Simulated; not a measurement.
# Run report: C₂H₂₃NO₁₀, molecular dynamics (part 3 of 3)

The same run, continued: C₂H₂₃NO₁₀ (disordered cell, 36 atoms in the cell); DFT PBE-D3(BJ), scalar-relativistic, plane waves, PAW, no spin polarisation; cutoff 420 eV, 1×1×1 k-mesh, Fermi–Dirac smearing of 0.05 eV. It belongs to a series of runs on one base structure; here: dynamics from the start.

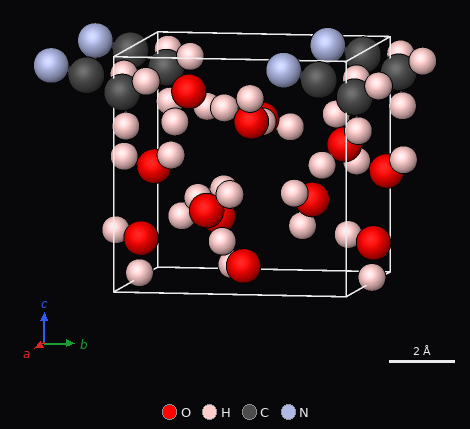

The geometry at step 250 of the log (spheres-only view of the cell of the calculation, seen slightly off an axis).

Trajectory as extended XYZ, continued:
```
36
Lattice="7.2874 0.0000 0.0000 0.0000 7.2874 0.0000 0.0000 0.0000 7.2874" Properties=species:S:1:pos:R:3:forces:R:3 step=175 time_fs=131.2 energy=-6924.48323 temperature=1213.4
O     4.5400   -0.5877    3.9707   -3.6360  -3.5000   3.2159
H     5.1325   -0.1090    3.5386    3.9906   4.0298  -3.4279
H     5.1224   -1.3445    4.1626   -0.5351  -0.4390   0.3835
O     6.0783    3.1955    3.0386   -2.5276  -0.5728  -0.8064
H     6.7548    2.8134    2.5080    1.7941   0.2170   0.0195
H     6.2330    3.7550    3.8056    0.8436   0.1714   0.5773
O     2.5126    3.8769    5.0486    1.6359   0.7266   0.0019
H     2.9150    3.5468    4.2268   -0.5526   0.0569  -0.2341
H     1.8607    3.2481    5.3341   -0.6874  -0.7027   0.1151
O     1.7827    2.1120    2.0871   -1.1230   0.9612  -0.7749
H     1.8358    2.2661    1.1124    0.2199  -0.4290   0.9224
H     2.5175    1.5480    2.3112    0.6598  -0.7696  -0.1884
O     0.2029    7.1818    3.2084   -0.0358   1.8612   2.7462
H     0.0618    8.1644    3.2070    0.3968  -0.8029   0.1117
H    -0.0057    6.9795    2.3374   -0.4380  -1.0504  -2.9292
O     2.2945    5.1092    2.4602    0.3602  -0.1533  -0.0824
H     1.7334    5.0390    1.6990   -1.9628  -1.5893  -0.9388
H     2.6514    5.8644    2.0017    1.8925   1.6780   0.7223
O     4.0873    3.3087    0.6920    4.0144   1.3360  -0.1484
H     3.6339    3.5907    1.4702   -1.8810   0.3717   1.4270
H     4.9597    3.8231    1.0181   -1.9627  -1.5522  -1.2450
O     2.4371    1.1312    6.4453    0.5622  -2.0768  -2.1995
H     2.9063    1.9575    6.3859    0.7904   1.0710   0.0847
H     2.8697    0.5907    5.6710   -1.2119   1.1056   1.5605
O     4.3686    7.4419    0.8983   -0.4171  -1.2385  -0.3244
H     4.0084    7.2768   -0.0446    1.0642   1.3708   2.0760
H     4.9191    8.2343    1.0640   -0.8109  -0.2338  -1.0722
O     5.5644    4.3668    5.3814   -4.9742  -1.5784   1.8549
H     4.3913    4.1421    5.6166    3.2163   1.3985  -1.5784
H     5.6819    3.7009    6.0956    1.2311   0.3765  -0.2303
C     6.6574    0.5405    6.2549    2.2302  -2.7489  -2.0573
C     7.4262   -0.7337    6.7247    3.0699  -2.6050   1.2106
N     8.1667   -1.7203    6.8505   -4.1886   5.1146  -0.2439
H     5.9641   -0.0679    5.6238   -0.7474   1.1201   0.4456
H     6.2482    1.4351    6.8206    0.7766  -1.5703  -0.2184
H     7.4345    0.7700    5.4325   -1.0565   0.6456   1.2250
36
Lattice="7.2874 0.0000 0.0000 0.0000 7.2874 0.0000 0.0000 0.0000 7.2874" Properties=species:S:1:pos:R:3:forces:R:3 step=200 time_fs=150.0 energy=-6924.22418 temperature=1412.9
O     4.7027   -0.6003    4.0941   -1.1708   0.5892   0.5009
H     5.3109   -0.1838    3.4930    0.8211   0.7261  -0.7215
H     4.8273   -1.5163    3.8547   -0.2076  -0.9277   0.4578
O     5.9498    3.0582    2.8803   -2.0203   0.6092  -0.6174
H     6.5989    2.3676    2.7954    1.1768   0.1178   0.8289
H     5.9779    3.7992    3.5275    1.0006  -0.7911  -0.4207
O     2.4747    3.8581    5.0226   -0.7311  -0.1986   0.8138
H     2.4769    3.0887    4.4117   -0.7402   0.5654   0.4811
H     1.6953    3.8382    5.6728    1.4528  -0.2188  -1.2979
O     1.9339    2.0159    1.8570    0.0535  -0.1032  -1.6945
H     2.4193    1.8088    0.9746   -0.8512   0.2127   1.9590
H     2.1868    1.3245    2.4778    0.5984  -0.3070  -0.0402
O     0.0226    7.1839    3.2833    1.6654   0.9571  -1.9633
H     0.5478    7.6547    2.5512   -1.2832  -0.1232   0.9121
H     0.5960    6.3967    3.2185   -0.0564  -0.8420   0.4550
O     2.2833    5.2384    2.5390    1.4198   1.7614   0.6678
H     2.2676    4.9576    1.6376   -0.7552  -0.7451  -1.6338
H     3.0158    5.9232    2.4330   -0.7970  -0.6869   0.8145
O     4.1383    3.3354    0.6437    4.1648  -1.9568  -5.2477
H     3.7815    3.4902    1.4340   -2.3352   0.8963   5.4709
H     5.0876    3.0330    0.8616   -1.8497   1.0395  -0.2192
O     2.5939    1.1916    6.1609    1.7664  -2.7870  -3.8329
H     3.1099    1.9913    6.1530    0.4476   1.5934   0.3594
H     3.0985    0.7266    5.2581   -1.9520   1.0635   3.4992
O     4.2707    7.3101    1.0845   -2.3466   0.3575  -2.2558
H     3.3875    6.9943    0.5504    2.9947   1.1911   1.3029
H     4.5100    8.1759    0.6019   -0.7344  -1.6444   0.8567
O     5.4857    4.3174    5.4632   -1.2392  -5.1145  -2.8962
H     5.0932    3.2767    4.9552    0.4619   4.1569   2.2784
H     6.3612    3.9725    5.2195    1.0816   0.8107   0.7680
C     6.9463    0.2598    6.1541   -4.2672   5.5024   0.5695
C     7.5313   -0.7264    6.8308    1.3995  -2.8990  -1.0894
N     8.2478   -1.6186    6.8759    1.6258  -2.4990   1.7090
H     5.8627    0.1414    5.7944    1.5128  -0.3346   0.3453
H     6.9172    0.9900    7.0091   -0.7783   0.5790  -0.3878
H     7.5670    0.8434    5.4937    0.4723  -0.5501  -0.7321
36
Lattice="7.2874 0.0000 0.0000 0.0000 7.2874 0.0000 0.0000 0.0000 7.2874" Properties=species:S:1:pos:R:3:forces:R:3 step=225 time_fs=168.8 energy=-6923.94377 temperature=1531.0
O     4.7073   -0.4960    4.1960   -0.3460  -2.2364   1.9586
H     5.4499   -0.9154    3.6566   -0.7320   0.7634   0.8762
H     4.5793   -1.1209    5.0516    0.5983   1.2857  -2.9513
O     5.9595    2.8534    2.6332    0.3543  -0.8534  -0.1871
H     6.2302    2.2587    3.3636   -0.0294   0.3223  -0.5726
H     5.7466    3.7229    2.9659   -0.0618   0.4795   0.8531
O     2.4526    3.7134    4.9581    0.1477   1.7590   1.2099
H     1.6580    3.5586    4.4349   -0.1174   0.2617  -0.2874
H     2.2882    4.5647    5.4964    0.0826  -1.7531  -0.9363
O     2.0622    2.1460    1.7689    2.6263  -1.2515   1.9320
H     2.7041    1.5311    1.2363   -1.5148   1.0924   1.4648
H     2.5068    2.0455    2.7347   -1.4603   0.1851  -3.0062
O     0.1742    7.2419    3.2004   -0.3741  -1.7677  -5.2617
H     0.7019    6.4342    2.7686   -0.9702   2.0253  -0.1164
H     0.5031    7.0080    3.9934    1.5955  -0.4997   5.2790
O     2.3398    5.3024    2.5071   -0.4995   0.7088   3.2124
H     2.2798    5.1367    1.5876    0.7592  -0.3051  -1.8017
H     3.1741    5.6427    2.9322   -0.6733  -0.3000  -1.3249
O     4.2137    3.4259    0.5985    5.9352   1.3422  -1.6781
H     3.5722    3.1293    1.1769   -2.3114  -1.1652   2.6212
H     5.1972    3.3391    1.0746   -3.8056  -0.1220  -1.4102
O     2.7764    1.3206    5.9034    3.4756  -3.7371  -0.7416
H     3.0332    2.2166    5.8144   -0.4191   2.9055   0.1197
H     3.7099    0.9687    5.5142   -2.9830   0.2066   0.7428
O     4.0520    7.4142    1.2268   -3.1039   0.9970  -4.8129
H     3.2178    6.8922    0.9173    1.5860   0.0024   1.5793
H     3.8263    7.9979    0.3028    1.5669  -1.0035   2.6313
O     5.5644    4.1959    5.4003    1.9983  -5.3108  -1.5031
H     5.2083    3.1047    5.1191    1.1595   4.7852   1.3103
H     6.6085    3.9876    5.3965   -3.0332   0.8457   0.2649
C     6.8703    0.3546    6.1826   -1.5940  -2.6526   2.5350
C     7.7582   -0.8351    6.6536   -0.4737  -0.0776   1.6844
N     8.2857   -1.7862    7.1592   -1.2047   2.7668  -1.9012
H     6.0844   -0.1243    5.5967    0.5500  -0.0852  -1.2065
H     6.0270    0.7457    6.9134    2.4585  -0.5024  -0.0055
H     7.3939    1.1217    5.6885    0.8138   0.8885  -0.5700
36
Lattice="7.2874 0.0000 0.0000 0.0000 7.2874 0.0000 0.0000 0.0000 7.2874" Properties=species:S:1:pos:R:3:forces:R:3 step=250 time_fs=187.5 energy=-6924.21194 temperature=1928.0
O     4.5135   -0.5846    4.4088   -0.0462  -0.0823   0.8922
H     5.0178   -1.1860    3.8122   -0.0465   0.4622   0.9208
H     4.7194   -0.7991    5.3714   -0.1188  -0.2758  -1.9807
O     5.9490    2.6576    2.4356   -1.1195  -1.8523  -0.1507
H     5.0920    2.2236    2.7430    1.7577   0.6261   0.3410
H     6.1465    3.4270    2.9701   -0.3124   0.3998   0.8006
O     2.3554    3.7018    4.9060    1.4263   0.0228  -0.2329
H     1.9563    4.5255    4.6439   -0.4812   0.7518  -0.3842
H     3.3336    3.9067    4.9378   -1.1370  -0.0279   0.3468
O     2.2323    2.3259    1.8652    2.3587  -2.8414   3.4928
H     2.5351    1.2332    1.8836   -0.7153   3.3688  -0.7733
H     2.7499    2.5903    2.7680   -1.9880  -0.4205  -2.7160
O     0.3907    7.2487    3.1632   -2.1728  -6.7740  -1.7010
H     0.8812    6.3999    3.5098   -1.0877   1.7762  -1.4194
H     0.8565    7.8640    3.5744    3.3547   5.0748   2.5800
O     2.2722    5.2736    2.4406    0.2749   0.2898  -0.0583
H     1.9158    4.9005    1.5854    0.6808  -0.1086   0.7469
H     3.1312    4.8746    2.7211   -0.9610  -0.1708  -0.9150
O     4.3280    3.5120    0.5648    3.4204  -0.1177   2.1520
H     3.5687    3.0009    0.5231   -3.4827  -1.3978  -0.7465
H     4.7259    2.9153    1.3579    0.1066   2.4513  -2.5064
O     3.0224    1.5482    5.7947    1.9643  -1.8311  -3.9070
H     2.3049    1.9825    5.2625    0.2858   0.2974   0.9327
H     3.5855    1.2160    4.9016   -1.6156   0.4115   3.3006
O     3.7143    7.4683    1.2952    0.0750  -0.1416  -4.0375
H     3.3397    6.6023    1.4976   -0.4717  -0.8507   0.7544
H     3.6328    7.4029    0.2145    0.1046   0.8659   3.4757
O     5.4595    3.9688    5.1625   -0.0643  -3.4224   2.9804
H     4.9163    3.0188    5.5135    2.1457   3.6639  -0.8178
H     6.1545    4.0617    5.9549   -2.0881  -0.2803  -2.0111
C     7.0167    0.2146    6.1578    1.1388   3.9306   3.2682
C     7.7895   -0.7602    6.7551   -1.1028  -0.3280  -1.8688
N     8.0941   -1.8052    7.0679    2.0752  -3.5509   1.9766
H     7.0222    0.3324    5.1200   -0.0505  -0.3690  -1.8187
H     6.0137    0.0816    6.6182    0.3883   0.9646  -0.1042
H     7.7315    1.1011    6.5968   -2.4958  -0.5143  -0.8120
36
Lattice="7.2874 0.0000 0.0000 0.0000 7.2874 0.0000 0.0000 0.0000 7.2874" Properties=species:S:1:pos:R:3:forces:R:3 step=275 time_fs=206.2 energy=-6924.68005 temperature=1746.3
O     4.2350   -0.6574    4.7061   -0.2916  -0.2762  -2.4650
H     4.0774   -0.5884    3.6833    0.6269  -0.6108   2.2295
H     4.7500   -1.4972    4.8198   -0.5375   0.7174  -0.6461
O     5.8451    2.4475    2.3062   -0.1511  -0.4331  -0.2426
H     5.1586    1.7780    2.4680    0.1833   0.0853   0.1438
H     6.4427    2.3944    3.0516    0.4654  -0.1071   0.5403
O     2.1455    3.8730    4.7694    1.5629  -0.8578   0.6191
H     2.6857    4.6708    4.7685   -0.4369   1.0567  -0.4369
H     2.8996    3.3268    5.1558   -1.2893  -0.0878  -0.5295
O     2.2530    2.4345    1.9503    1.3215  -1.2994   1.6600
H     2.8780    1.5873    1.7392   -1.6993   1.8391   0.6665
H     2.4950    2.6870    2.9104   -0.6962  -0.4464  -1.6564
O     0.7178    7.4101    3.0205   -0.3237  -3.8576   4.6268
H     1.5298    6.8989    3.3435   -1.2213   1.3519  -1.4019
H     0.8213    7.9664    2.3165    1.5291   2.5408  -3.0276
O     2.3945    5.2587    2.3728    0.1062   3.3895   0.7596
H     1.4356    5.2517    2.2719   -0.0757  -1.0967  -0.4666
H     2.9157    4.4923    2.2330    0.1064  -2.1924  -0.7898
O     4.3441    3.4845    0.6616    4.2499  -2.1314   1.3870
H     3.8572    3.2839   -0.0766   -3.0649  -0.1823  -2.8833
H     4.9687    2.6131    0.5560   -1.3905   3.1414   1.1992
O     3.3497    1.6942    5.7546    0.5654  -2.6976  -2.8208
H     2.4016    1.6652    5.8701   -1.0398   0.3654   0.5409
H     3.4023    1.0064    4.9122    0.5154   1.9949   2.9911
O     3.3443    7.4499    1.3766   -0.5786  -1.4685  -2.6843
H     2.9476    6.5163    1.6669    0.3737   0.9418  -0.0777
H     3.0921    7.4491    0.3678    0.9110   0.1379   2.3762
O     5.3581    3.7239    5.1507   -1.3357  -0.4178   2.0208
H     4.8962    2.9335    5.7070    1.3311   2.7888  -1.6085
H     5.2623    4.5678    5.7248    0.4589  -2.5231  -0.2797
C     7.1850    0.3657    6.0679    1.5712  -4.5301  -0.2386
C     7.7170   -1.0166    6.6699   -0.2062   2.6699   0.6084
N     8.0442   -2.0379    7.1312   -0.1882   0.4240  -0.3449
H     7.8646    0.4519    5.1562   -1.7816   0.5091   0.6011
H     6.1818   -0.0440    6.0043   -0.6547   0.2585  -1.7154
H     6.9468    1.2109    6.6611    1.0844   1.0035   1.3454
36
Lattice="7.2874 0.0000 0.0000 0.0000 7.2874 0.0000 0.0000 0.0000 7.2874" Properties=species:S:1:pos:R:3:forces:R:3 step=300 time_fs=225.0 energy=-6924.99539 temperature=1347.7
O     4.1342   -0.6809    4.6541   -0.5400   0.5756  -1.4199
H     3.6585   -0.1983    3.9016    1.0269  -1.1890   0.9703
H     4.4520   -1.5518    4.2794   -0.3999   0.7591   0.4805
O     5.8666    2.2455    2.1714   -1.4160  -1.9913  -0.6250
H     5.4258    1.3244    2.1561    0.8760   1.7234   0.1847
H     6.6393    2.1587    2.7208    0.6514  -0.0553   0.7562
O     1.8985    3.9834    4.6102    1.8789  -2.2937  -0.4694
H     2.6708    3.8354    4.0017   -0.4863   1.9370  -0.5380
H     2.1772    3.0875    4.9469   -1.3503   0.3618   1.2988
O     2.1154    2.5408    1.9053    3.4142   0.6436  -1.2648
H     3.1566    2.7663    1.9910   -2.6511  -0.7305  -0.8982
H     1.8829    2.5388    2.8121   -0.9840   0.1146   1.8330
O     0.8693    7.5069    2.9412   -2.4598  -1.2794   2.5313
H     1.7927    7.4265    2.8995    2.1121   0.3915  -0.8896
H     0.5778    8.0673    2.2537    0.0735   0.9110  -1.6894
O     2.5120    5.2384    2.1845   -0.3463   0.6576   2.4091
H     1.6819    5.5733    2.6954    1.3394  -1.5451  -1.9392
H     2.4314    4.4895    1.5859   -1.3045  -0.3987   0.1662
O     4.2726    3.5992    0.7187    2.5370  -0.1196   0.4046
H     3.7998    3.3524   -0.0382   -2.4749  -0.2784  -2.0344
H     5.0837    3.1007    0.4002   -0.2065   0.7254   1.6005
O     3.4428    1.7013    5.9186    0.3154  -4.5088   0.1871
H     2.8085    1.3078    6.5794    0.0173   1.2872  -0.2083
H     3.8304    0.6788    5.6969   -0.4877   2.9409  -0.2356
O     3.1045    7.3503    1.4516    2.8948   1.3140  -3.6970
H     3.3653    6.4127    1.5236   -0.8468  -0.8583   0.8919
H     3.5515    7.4319    0.5122   -1.0618   0.6692   2.3428
O     5.3896    3.7000    5.2297   -1.4267  -0.8468   1.1036
H     4.7370    2.9070    5.3810    1.4132   1.9301  -0.2297
H     5.3118    4.2418    6.0725    0.1402  -0.7961  -1.0935
C     7.4092    0.0427    6.0113   -0.1219   4.4188  -4.0499
C     7.6680   -1.1678    6.5742   -0.4579  -1.4856   0.8253
N     7.9124   -2.0410    7.2785    0.2737  -1.7141   0.6713
H     8.3642    0.3707    5.4429   -1.3383  -0.4238   0.4476
H     6.5349    0.2699    5.2146    1.7149  -1.1490   1.7867
H     7.3383    0.7987    6.7894   -0.3180   0.3025   0.3902
```

This output came from the following input.

Input:
```yaml
accuracy: low
crystal:
  lattice:
    - [7.287362, 0.0, 0.0]
    - [0.0, 7.287362, 0.0]
    - [0.0, 0.0, 7.287362]
  atoms:
    - { symbol: O, position: [0.59967405, -0.00634335, 0.58876027] }
    - { symbol: H, position: [0.53803026, 0.11451281, 0.57375213] }
    - { symbol: H, position: [0.71795629, 0.00940001, 0.5235253] }
    - { symbol: O, position: [0.86898572, 0.46195527, 0.45233898] }
    - { symbol: H, position: [0.85344942, 0.59269731, 0.42920446] }
    - { symbol: H, position: [0.776926, 0.40724542, 0.3696047] }
    - { symbol: O, position: [0.39437452, 0.57578849, 0.7070266] }
    - { symbol: H, position: [0.31410341, 0.67498912, 0.75373233] }
    - { symbol: H, position: [0.406659, 0.60120335, 0.57224871] }
    - { symbol: O, position: [0.18417985, 0.25130911, 0.28361373] }
    - { symbol: H, position: [0.10034015, 0.35293644, 0.31121819] }
    - { symbol: H, position: [0.21354476, 0.26069101, 0.15247778] }
    - { symbol: O, position: [-0.05271308, 0.97224693, 0.42689774] }
    - { symbol: H, position: [0.03750922, 1.06091208, 0.37859688] }
    - { symbol: H, position: [-0.10312156, 0.91404264, 0.3165292] }
    - { symbol: O, position: [0.41515107, 0.65329419, 0.34599394] }
    - { symbol: H, position: [0.50777905, 0.74092701, 0.30160693] }
    - { symbol: H, position: [0.43289346, 0.54438505, 0.26997573] }
    - { symbol: O, position: [0.65609016, 0.32235135, 0.15193814] }
    - { symbol: H, position: [0.53994132, 0.27441944, 0.1044602] }
    - { symbol: H, position: [0.69078959, 0.41025646, 0.05438526] }
    - { symbol: O, position: [0.3497465, 0.26437662, 0.91501379] }
    - { symbol: H, position: [0.35497625, 0.36623076, 0.82328447] }
    - { symbol: H, position: [0.32785001, 0.15325541, 0.84123739] }
    - { symbol: O, position: [0.71101453, 0.84536158, 0.15917392] }
    - { symbol: H, position: [0.7209559, 0.77074587, 0.04554415] }
    - { symbol: H, position: [0.67900167, 0.96953964, 0.12242354] }
    - { symbol: O, position: [0.71466139, 0.59317061, 0.88301058] }
    - { symbol: H, position: [0.59653893, 0.5960504, 0.81042034] }
    - { symbol: H, position: [0.80888058, 0.57775296, 0.78960596] }
    - { symbol: C, position: [0.92648912, 0.11930481, 0.83522314] }
    - { symbol: C, position: [1.05736858, -0.02931116, 0.83736151] }
    - { symbol: "N", position: [1.16446539, -0.14705095, 0.84501192] }
    - { symbol: H, position: [0.78986864, 0.0647308, 0.79961555] }
    - { symbol: H, position: [0.92154378, 0.18596232, 0.97026141] }
    - { symbol: H, position: [0.96300952, 0.22033618, 0.7292319] }
basis:
  ecutwfc: 420.0
kpoints:
  mp_grid: { grid: [1, 1, 1] }
hamiltonian:
  xc: pbe
  dispersion: d3bj
scf:
  occupations: { method: fermi_dirac, width: 0.05 }
  lower_state_search: "off"
md:
  timestep: 0.75
  n_steps: 300
  ensemble: nvt_langevin
  temperature: 1500.0
  initial_velocities: maxwell_boltzmann
  seed: 633759
  friction: 0.02
```

Command:
```bash
dft run input.yaml --threads 1 --pin off --max-ram 3072MiB --backend cpu --events-out ev --progress --plain --runs-dir out
```

Summary:

```json
{"quantity": "outcome", "value": "finished"}
{"quantity": "mean temperature over the second half", "value": "1515 K"}
{"quantity": "trajectory", "value": "300 steps, 225 fs"}
{"quantity": "ensemble", "value": "nvt_langevin"}
{"quantity": "temperature in the input", "value": "1500.0 K"}
{"quantity": "time step", "value": "0.75 fs"}
{"quantity": "electrons treated", "value": "96"}
{"quantity": "potential energy (free energy of the electrons) (last step)", "value": "−6924.9954 eV"}
{"quantity": "Fermi energy (last step)", "value": "−0.318 eV"}
{"quantity": "largest force (length of the vector) (last step)", "value": "5.995 eV/Å"}
{"quantity": "hardware", "value": "1 thread of Intel Xeon (Sapphire Rapids), 16 GiB of memory available, shared host"}
{"quantity": "wall time", "value": "9.2 min"}
{"quantity": "peak memory", "value": "0.53 GiB"}
```

The input asks for low accuracy. The k-point mesh may be coarse for a cell of this size, so the results may not be converged. So short a trajectory is not equilibrated. The logged temperature at the start can lie below the typed one, since it is counted over all degrees of freedom.
